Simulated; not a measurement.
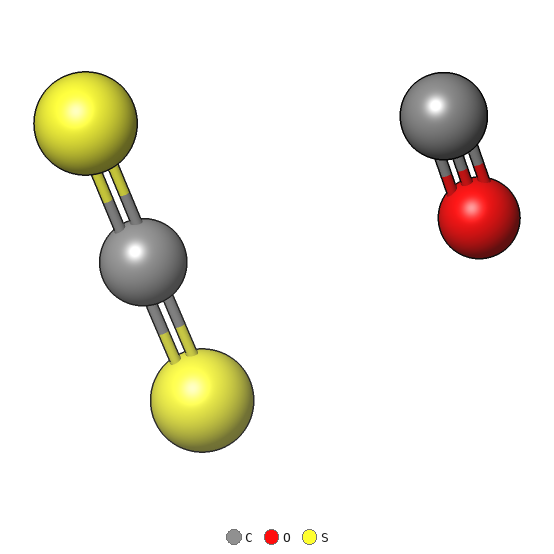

Figure made from data computed with an electronic-structure code.

Rendered structure (ball-and-stick style).

Geometry: a pair of rigid molecules at a changed separation.

Identify the structure.

Formula C2OS2. As SMILES it reads `S=C=S.[C-]#[O+]`. Judged by distances it falls into 2 fragments: CO, CS2. All atoms lie on one plane. Coordination: 1 C linear.

The PBE-D4/def2-TZVPPD run behind this (5 atoms in its input) needed 1.1 s of wall time on 4 threads of Intel Xeon Platinum 8488C. The host was shared with other jobs. The program was a development build.
